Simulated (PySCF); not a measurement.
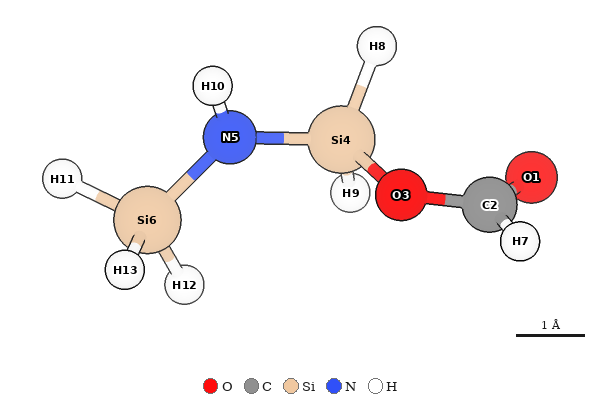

Figure 1. The structure as given in the input (ball-and-stick view, seen at a tilt; atoms are numbered from 1 in the order of the input). Bond lengths as drawn: C–H 1.11 Å, C–O 1.20 to 1.33 Å, H–N 1.02 Å, H–Si 1.48 to 1.50 Å, N–Si 1.72 to 1.75 Å and O–Si 1.73 Å.

## CH7NO2Si2: one change and its effect

System: CH7NO2Si2.
Method of the first run: TDDFT PBE0/def2-SVP, vertical, gas phase, core orbitals frozen in the response (PySCF 2.14.0).

The geometry comes from this level: PBE0-D3(BJ)/def2-SVP. Text and figures count atoms from 1; the logs count them from 0 in places.

Input file, the first run:
```
{"job": {"kind": "uv", "xc": "PBE0", "basis": "def2-SVP"}, "charge": 0, "multiplicity": 1}
O      3.310354    -0.179159    -0.361210
C      2.770135     0.488534     0.478285
O      1.460754     0.677003     0.557212
Si     0.446825    -0.088203    -0.617416
N     -1.179228     0.342385    -0.258994
Si    -2.279100    -0.423961     0.862740
H      3.308256     1.026491     1.287737
H      0.825393     0.450773    -1.947287
H      0.609932    -1.554372    -0.470742
H     -1.488311     1.232589    -0.642354
H     -3.616174    -0.632793     0.228242
H     -1.675698    -1.738813     1.224858
H     -2.487562     0.382488     2.104998
```

The first line tells a small driver script what to run in PySCF; the rest is the geometry in Å.

Command:
```bash
OMP_NUM_THREADS=1 python <driver script> task.json out
```

Hardware: 1 CPU thread, shared host.

Output (the first run):
```
coarse grid: 11912 points
cycle   1  E = -825.4165223703  dE =  6.271e-01  |g| = 9.471e-01  |ddm| = 3.532e+00
cycle   2  E = -825.0833114760  dE =  3.332e-01  |g| = 1.613e+00  |ddm| = 1.932e+00
cycle   3  E = -825.5782036397  dE = -4.949e-01  |g| = 2.614e-01  |ddm| = 1.340e+00
cycle   4  E = -825.5903684640  dE = -1.216e-02  |g| = 8.391e-02  |ddm| = 2.400e-01
cycle   5  E = -825.5916824164  dE = -1.314e-03  |g| = 1.160e-02  |ddm| = 6.442e-02
cycle   6  E = -825.5917123704  dE = -2.995e-05  |g| = 3.636e-03  |ddm| = 1.380e-02
cycle   7  E = -825.5917149891  dE = -2.619e-06  |g| = 1.286e-03  |ddm| = 3.629e-03
final grid: 106072 points
cycle   8  E = -825.7030694909  dE =  8.691e-07  |g| = 1.173e-02  |ddm| = 1.869e-02
cycle   9  E = -825.7030241459  dE =  4.535e-05  |g| = 1.926e-02  |ddm| = 2.130e-02
cycle  10  E = -825.7030953254  dE = -7.118e-05  |g| = 1.839e-03  |ddm| = 1.373e-02
cycle  11  E = -825.7030959731  dE = -6.477e-07  |g| = 1.410e-04  |ddm| = 1.346e-03
cycle  12  E = -825.7030959775  dE = -4.334e-09  |g| = 3.221e-05  |ddm| = 1.569e-04
cycle  13  E = -825.7030959776  dE = -1.953e-10  |g| = 1.724e-05  |ddm| = 4.268e-05
converged SCF energy = -825.7030959776

Static polarisability (au): isotropic 66.656, principal 55.279 62.451 82.238

Singlet excitations
state   eV       nm        f      main configurations
  1   5.7882    214.2   0.00106   H-1->L 0.50, H->L 0.49
  2   6.8695    180.5   0.00343   H->L+1 0.88, H-1->L+1 0.10
  3   7.2062    172.1   0.00169   H->L 0.49, H-1->L 0.47
  4   7.8503    157.9   0.00761   H-1->L+1 0.77, H->L+1 0.09, H-2->L 0.08
  5   7.9989    155.0   0.03798   H->L+2 0.78
  6   8.1204    152.7   0.04744   H-2->L 0.60, H-1->L+2 0.15, H->L+3 0.09
  7   8.2071    151.1   0.01578   H-4->L 0.69, H-6->L 0.12
  8   8.3338    148.8   0.21223   H->L+3 0.67, H->L+2 0.13
  9   8.4298    147.1   0.00628   H-2->L+1 0.92
 10   8.7077    142.4   0.02227   H->L+4 0.34, H->L+5 0.33, H-1->L+2 0.10

Triplet excitations (Tamm-Dancoff, eV): 5.1862 6.0265 6.4485 7.1192
```

The input of the second run differs as follows (lines with − go, lines with + come):
```diff
-"basis": "def2-SVP"
+"basis": "6-31+G*"
```

Predict how the results change.

The total energy of the second run is 209.5 kcal/mol lower, which measures the change of settings and not a stability. The HOMO goes from −7.84 to −7.95 eV. The LUMO goes from 0.10 to −0.39 eV. The dipole moment goes from 2.44 to 2.57 D. The strongest computed line goes from 8.33 to 7.38 eV (the strongest in each run, whichever transition that is). Diffuse functions give room to the loosely bound empty orbitals, which lowers the LUMO. The number of SCF iterations is the same. The basis functions go from 127 to 130.

Output (the second run):
```
coarse grid: 11912 points
cycle   1  E = -825.9395665258  dE =  6.686e-01  |g| = 9.140e-01  |ddm| = 3.622e+00
cycle   2  E = -825.6139846738  dE =  3.256e-01  |g| = 1.584e+00  |ddm| = 2.302e+00
cycle   3  E = -826.0935675322  dE = -4.796e-01  |g| = 2.387e-01  |ddm| = 1.645e+00
cycle   4  E = -826.1034207527  dE = -9.853e-03  |g| = 8.362e-02  |ddm| = 2.599e-01
cycle   5  E = -826.1047436115  dE = -1.323e-03  |g| = 1.071e-02  |ddm| = 8.054e-02
cycle   6  E = -826.1047689676  dE = -2.536e-05  |g| = 3.628e-03  |ddm| = 1.585e-02
cycle   7  E = -826.1047716232  dE = -2.656e-06  |g| = 1.338e-03  |ddm| = 4.558e-03
final grid: 106072 points
cycle   8  E = -826.0368799222  dE =  2.225e-06  |g| = 1.153e-02  |ddm| = 2.544e-02
cycle   9  E = -826.0368331814  dE =  4.674e-05  |g| = 1.926e-02  |ddm| = 2.344e-02
cycle  10  E = -826.0369054879  dE = -7.231e-05  |g| = 1.784e-03  |ddm| = 1.571e-02
cycle  11  E = -826.0369060990  dE = -6.111e-07  |g| = 1.925e-04  |ddm| = 1.577e-03
cycle  12  E = -826.0369061069  dE = -7.849e-09  |g| = 5.173e-05  |ddm| = 3.271e-04
cycle  13  E = -826.0369061075  dE = -6.632e-10  |g| = 1.306e-05  |ddm| = 7.634e-05
converged SCF energy = -826.0369061075

Static polarisability (au): isotropic 72.012, principal 59.429 67.720 88.887

Singlet excitations
state   eV       nm        f      main configurations
  1   5.7791    214.5   0.00100   H-1->L+1 0.54, H->L+1 0.42
  2   6.2758    197.6   0.00479   H->L 0.91
  3   7.0596    175.6   0.00118   H->L+1 0.53, H-1->L+1 0.40
  4   7.2340    171.4   0.03260   H->L+2 0.52, H-1->L 0.34
  5   7.3167    169.5   0.00643   H-1->L 0.46, H->L+2 0.37
  6   7.3823    167.9   0.05408   H->L+3 0.86, H-1->L 0.10
  7   7.7072    160.9   0.00557   H->L+4 0.61, H-1->L+2 0.18
  8   7.7438    160.1   0.01772   H->L+5 0.54, H->L+4 0.16, H-1->L+3 0.08
  9   7.8206    158.5   0.00971   H-2->L 0.66, H->L+5 0.10
 10   7.8512    157.9   0.01926   H-2->L 0.26, H->L+5 0.20, H-1->L+3 0.16

Triplet excitations (Tamm-Dancoff, eV): 5.2257 5.9803 6.0506 6.9024
```

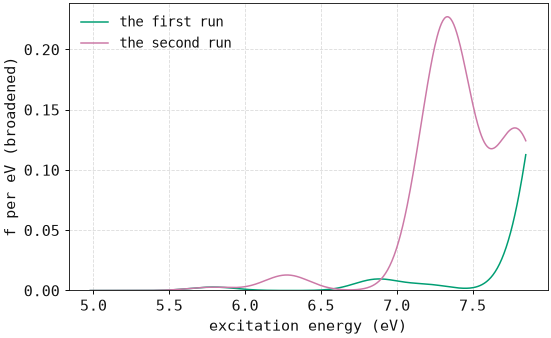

Figure 2. Absorption of the two runs from their computed states, each broadened by a Gaussian of 0.35 eV full width; the range ends where the shorter list of states ends.

The two runs side by side:

| quantity | the first run | the second run |
| --- | --- | --- |
| outcome | converged | converged |
| total energy (hartree) | −825.703096 | −826.036906 |
| HOMO (eV) | −7.84 | −7.95 |
| LUMO (eV) | 0.10 | −0.39 |
| dipole moment (D) | 2.44 | 2.57 |
| lowest excitation (eV) | 5.79 | 5.78 |
| SCF iterations | 13 | 13 |
| strongest computed line (eV) | 8.33 | 7.38 |
| basis functions | 127 | 130 |
| wall time (shared host) | 23 s | 25 s |

Hardware for the timed runs behind this: one thread of Arm Neoverse N1. The machines were shared with other jobs.
